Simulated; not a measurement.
# States layer by layer in Cs/Cd(0001)

The density of states of Cs/Cd(0001), projected onto the atoms of each layer (PBE, 6 × 6 k-points in the plane). Symbols along the top name the layers, the dashed line is the Fermi level. The brightest or darkest 1 % of values share one colour.

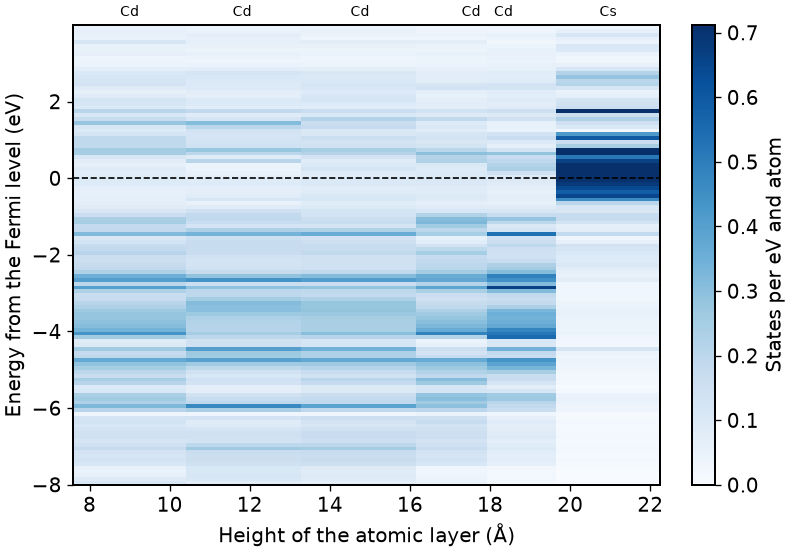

Within 1 eV of the Fermi level the Cs layer at 20.9 Å (one atom a cell, where full layers have four) has the most states, 0.58 per eV and atom, and the Cd layers at 9.0, 11.8 and 14.8 Å the fewest, 0.11. There is one Cs atom to 30.8 Å² of surface. Cs sits on the upper face alone, in fcc hollows; whether it would rather sit elsewhere isn't told here. The lower face is bare.

Values given without a source come from calculations.

Measured cost: 3.9 min on 4 threads of Arm Neoverse V2, shared host (relaxation of atoms and DOS, PBE, CsCd16, 17 atoms, k-mesh 6×6×1, cutoff 420 eV).
